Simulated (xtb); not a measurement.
# C2H11BOSi (SMILES C[BH2-][O+](C)[SiH3]) at GFN0-xTB

Aim: the energy change on altering one bond length of C2H11BOSi at GFN0-xTB, from 2 runs. 

Program for the calculation: xtb 6.7.1.

19 further runs of the same task are left out: 19 set aside as unsound or not needed.

**1. The structure to begin with**

C2H11BOSi: 16 atoms, total charge 0, spin state singlet. As SMILES, `C[BH2-][O+](C)[SiH3]`. The shape is that of a GFN2-xTB optimisation. This is one conformer, not always the lowest.

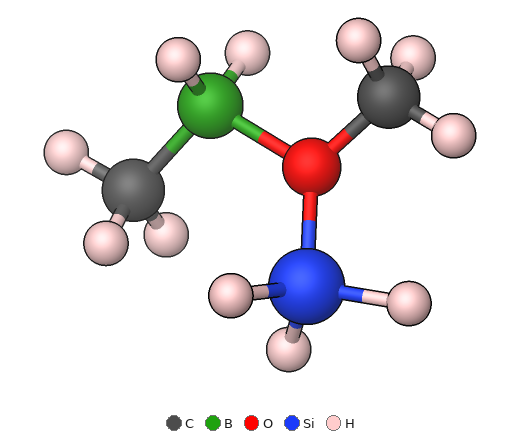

Viewed from a chosen angle; carbon dark grey, boron green, oxygen red, silicon blue, hydrogen pink.

**2. Energy and gradient at GFN0-xTB**

The input, mol.coord:

```
$coord
     -0.494598018598      3.820780559597     -0.379457005825  c
      1.500650412827      1.723373533875      0.552253562661  b
      0.275786630628     -1.142452825904     -0.112873341424  o
      2.096859005146     -3.036997752147      0.294816172703  c
     -2.800668603002     -1.659557482646     -0.410013877260  si
      0.237822032784      5.692327518904      0.064779811552  h
     -0.812922384292      3.778450694405     -2.412348781652  h
     -2.330561434978      3.672342572508      0.546754459638  h
      1.776777194157      1.633913899135      2.786476759806  h
      3.431837128627      1.728834842375     -0.602595866621  h
      1.305479498675     -4.904973129079     -0.064005023841  h
      2.775988779814     -2.936596603146      2.241045108455  h
      3.690502840565     -2.705029563834     -0.970752310220  h
     -2.948105035245     -4.400529637371     -0.801886383724  h
     -3.600268418115     -0.291206795805     -2.654762848919  h
     -4.104598526255     -0.972679830867      1.922607359194  h
$end
```

The run is started by

```bash
$ xtb --uhf 0 --grad --gfn 0 --json -- mol.coord > out.txt 2> xtb.err
```

The program printed:

```text
* xtb version 6.7.1
[...]
          :  # basis functions                  48          :
[...]
          :  # electrons                        32          :
[...]
 Zeroth order Hamiltonian       ...        0 min,  0.000 sec ( 13.509%)
[...]
         ::                     SUMMARY                     ::
         :::::::::::::::::::::::::::::::::::::::::::::::::::::
         :: total energy             -16.812939209574 Eh    ::
         :: gradient norm              0.060111266859 Eh/a0 ::
         :: HOMO-LUMO gap              5.005469925647 eV    ::
         ::.................................................::
         :: H0 energy                -16.916163219239 Eh    ::
         :: repulsion energy           0.200808860679 Eh    ::
         :: electrostat energy        -0.060853051206 Eh    ::
         :: -> Gsolv                   0.000000000000 Eh    ::
         ::    -> Gsasa                0.000000000000 Eh    ::
         ::    -> Gshift               0.000000000000 Eh    ::
         :: dispersion energy         -0.004502610395 Eh    ::
         :: short-range corr.         -0.032229189413 Eh    ::
         :: add. restraining           0.000000000000 Eh    ::
         :: total charge               0.000000000000 e     ::
         :::::::::::::::::::::::::::::::::::::::::::::::::::::
[...]
        16        2.0000           -0.4178022             -11.3690 (HOMO)
        17                         -0.2338546              -6.3635 (LUMO)
[...]
     #   Z          covCN         q      C6AA      α(0)
     1   6          3.669    -0.304    30.244     7.973
     2   5          3.437    -0.137    40.661    10.371
     3   8          2.287    -0.323    19.193     5.930
     4   6          3.689    -0.180    27.053     7.529
     5  14          3.599     0.545   136.610    21.667
     6   1          0.925     0.097     1.815     2.107
     7   1          0.925     0.107     1.722     2.052
     8   1          0.924     0.096     1.821     2.110
     9   1          0.930     0.091     1.865     2.135
    10   1          0.931     0.095     1.831     2.116
    11   1          0.925     0.075     2.031     2.229
    12   1          0.924     0.083     1.950     2.184
    13   1          0.924     0.088     1.903     2.157
    14   1          0.917    -0.110     5.941     3.812
[...]
     #   Z sym  total        # sym  WBO       # sym  WBO       # sym  WBO
 ---------------------------------------------------------------------------
     1   6      3.857 --     7      0.979     6      0.976     8      0.972
                             2      0.910
     2   5      3.232 --     1      0.910    10      0.866     9      0.863
                             3      0.542
     3   8      2.578 --     5      0.989     4      0.970     2      0.542
     4   6      3.942 --    12      0.981    13      0.980    11      0.971
                             3      0.970
     5  14      3.778 --     3      0.989    15      0.894    16      0.894
                            14      0.885
     6   1      0.987 --     1      0.976
     7   1      0.987 --     1      0.979
     8   1      0.983 --     1      0.972
     9   1      0.869 --     2      0.863
[...]
          | TOTAL ENERGY              -16.812939209574 Eh   |
          | GRADIENT NORM               0.060111266859 Eh/α |
          | HOMO-LUMO GAP               5.005469925647 eV   |
           -------------------------------------------------
[...]
```

Standard error:

```text
normal termination of xtb
```

Wall time 0.025 s (1 thread of Arm Neoverse V1, shared host).

**3. The distorted shape at the same level**

The input, coord:

```
$coord angs
    -0.3695360     2.0059320    -0.5097480  C
     0.6863040     0.8960320    -0.0167080  B
     0.0381340    -0.6204980    -0.3686780  O
     1.0018040    -1.6230480    -0.1529380  C
    -1.5898560    -0.8941380    -0.5259180  Si
     0.0180440     2.9963120    -0.2746680  H
    -0.5379860     1.9835320    -1.5855080  H
    -1.3410860     1.9273820    -0.0196180  H
     0.8324240     0.8486920     1.1655920  H
     1.7082440     0.8989220    -0.6278280  H
     0.5830240    -2.6115380    -0.3428180  H
     1.4689900    -1.5539800     1.1859100  H
     1.8451240    -1.4473780    -0.8226480  H
    -1.6678760    -2.3445980    -0.7332880  H
    -2.0129860    -0.1700380    -1.7137880  H
    -2.2798660    -0.5306580     0.7084520  H
$end
```

The run is started by

```bash
$ xtb coord --grad --gfn0 > coord.out 2> xtb.err
```

The program printed:

```text
* xtb version 6.7.1
[...]
[WARNING] Please study the warnings concerning your input carefully
-1- prog_main_parseArguments: The use of '--gfn0' is discouraged, please use '--gfn 0' next time
########################################################################
[...]
          :  # basis functions                  48          :
[...]
          :  # electrons                        32          :
[...]
 Zeroth order Hamiltonian       ...        0 min,  0.000 sec ( 13.161%)
[...]
         ::                     SUMMARY                     ::
         :::::::::::::::::::::::::::::::::::::::::::::::::::::
         :: total energy             -16.782666337722 Eh    ::
         :: gradient norm              0.096250119160 Eh/a0 ::
         :: HOMO-LUMO gap              5.053095408610 eV    ::
         ::.................................................::
         :: H0 energy                -16.867026161903 Eh    ::
         :: repulsion energy           0.183471504309 Eh    ::
         :: electrostat energy        -0.061064094777 Eh    ::
         :: -> Gsolv                   0.000000000000 Eh    ::
         ::    -> Gsasa                0.000000000000 Eh    ::
         ::    -> Gshift               0.000000000000 Eh    ::
         :: dispersion energy         -0.004687505919 Eh    ::
         :: short-range corr.         -0.033360079432 Eh    ::
         :: add. restraining           0.000000000000 Eh    ::
         :: total charge               0.000000000000 e     ::
         :::::::::::::::::::::::::::::::::::::::::::::::::::::
[...]
        16        2.0000           -0.4197892             -11.4230 (HOMO)
        17                         -0.2340913              -6.3699 (LUMO)
[...]
     #   Z          covCN         q      C6AA      α(0)
     1   6          3.669    -0.306    30.302     7.981
     2   5          3.437    -0.137    40.659    10.370
     3   8          2.287    -0.308    18.941     5.891
     4   6          3.249    -0.197    33.830     9.397
     5  14          3.599     0.543   136.664    21.671
     6   1          0.925     0.098     1.805     2.101
     7   1          0.925     0.108     1.718     2.050
     8   1          0.924     0.097     1.814     2.106
     9   1          0.930     0.095     1.833     2.117
    10   1          0.931     0.096     1.819     2.109
    11   1          0.925     0.089     1.890     2.150
    12   1          0.484     0.053     3.664     3.295
    13   1          0.924     0.101     1.775     2.083
    14   1          0.917    -0.110     5.915     3.804
[...]
     #   Z sym  total        # sym  WBO       # sym  WBO       # sym  WBO
 ---------------------------------------------------------------------------
     1   6      3.857 --     7      0.979     6      0.976     8      0.972
                             2      0.910
     2   5      3.232 --     1      0.910    10      0.866     9      0.862
                             3      0.542
     3   8      2.618 --     4      1.006     5      0.973     2      0.542
     4   6      3.937 --     3      1.006    13      0.987    11      0.979
                            12      0.917
     5  14      3.768 --     3      0.973    15      0.894    16      0.894
                            14      0.885
     6   1      0.987 --     1      0.976
     7   1      0.987 --     1      0.979
     8   1      0.984 --     1      0.972
     9   1      0.870 --     2      0.862
[...]
          | TOTAL ENERGY              -16.782666337722 Eh   |
          | GRADIENT NORM               0.096250119160 Eh/α |
          | HOMO-LUMO GAP               5.053095408610 eV   |
           -------------------------------------------------
[...]
```

Standard error:

```text
normal termination of xtb
```

Wall time 0.026 s (1 thread of Arm Neoverse V1, shared host).

**4. Outcome**

Level: GFN0-xTB.

```
                                                          quantity          value
                                         first shape: total energy   -16.81294 Eh
                                        first shape: dipole moment         4.81 D
                                          first shape: HOMO energy      -11.37 eV
                                          first shape: LUMO energy       -6.36 eV
                                        first shape: HOMO–LUMO gap        5.01 eV
                                    first shape: dispersion energy  -11.82 kJ/mol
                             first shape: largest force on an atom     2.337 eV/Å
                       first shape: mean polarisability (D4 model)     82.0 bohr³
                                     distorted shape: total energy   -16.78267 Eh
                                    distorted shape: dipole moment         5.09 D
                                      distorted shape: HOMO energy      -11.42 eV
                                      distorted shape: LUMO energy       -6.37 eV
                                    distorted shape: HOMO–LUMO gap        5.05 eV
                                distorted shape: dispersion energy  -12.31 kJ/mol
                         distorted shape: largest force on an atom     3.365 eV/Å
                   distorted shape: mean polarisability (D4 model)     84.8 bohr³
energy change with the C4–H12 bond stretched from 1.092 to 1.420 Å       0.824 eV
```

In words: With the C4–H12 bond stretched from 1.092 to 1.420 Å the energy rises by 0.82 eV (79.5 kJ/mol). The first shape isn't relaxed at this level, so the change isn't measured from a minimum. The largest force (first shape) is 2.34 eV/Å: the shape isn't a stationary point for this species at this level.
